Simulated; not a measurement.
# Distances in amorphous C₇Ge₈Sb₈Te₂₀

Amorphous C₇Ge₈Sb₈Te₂₀ at 6.06 g/cm³. 86 atoms were held at 1600 K for 0.7 ps with the machine-learned potential MACE-MP-0b2 and cooled to 300 K within 2.7 ps, a quench that leaves the atoms little time to order. After that cell and atoms were relaxed with PBE+D3(BJ), which took the density from 5.10 to 6.06 g/cm³. g(r) compares the number of pairs at each distance with that of a uniform spread of atoms; distances are smeared by 0.05 Å. Other pairs aren't drawn.

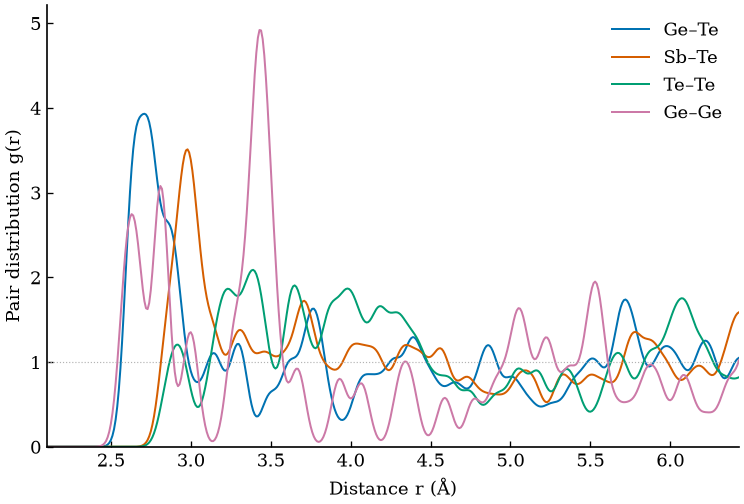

g(r) of Ge–Te peaks at 2.7 Å. The first shell has no sharp end: counted to 3.4 Å, a Ge atom has 2.9 Te neighbours on average, and 0.1 Å less or more makes that 2.7 or 3.0. g(r) of Sb–Te peaks at 3.0 Å. The first shell has no sharp end: counted to 3.5 Å, a Sb atom has 2.7 Te neighbours on average, and 0.1 Å less or more makes that 2.3 or 2.9. The curves end at 6.4 Å, half the width of the periodic box.

Unless a measurement is named, the values are calculated.

The run (cell relaxation, PBE+D3(BJ), Ge8Sb8Te20C7, 86 atoms, k-mesh 1×1×1, cutoff 420 eV) took 32 min on 4 threads of Intel Xeon Platinum 8175M at 2.50GHz (Skylake/Cascade Lake), shared host.
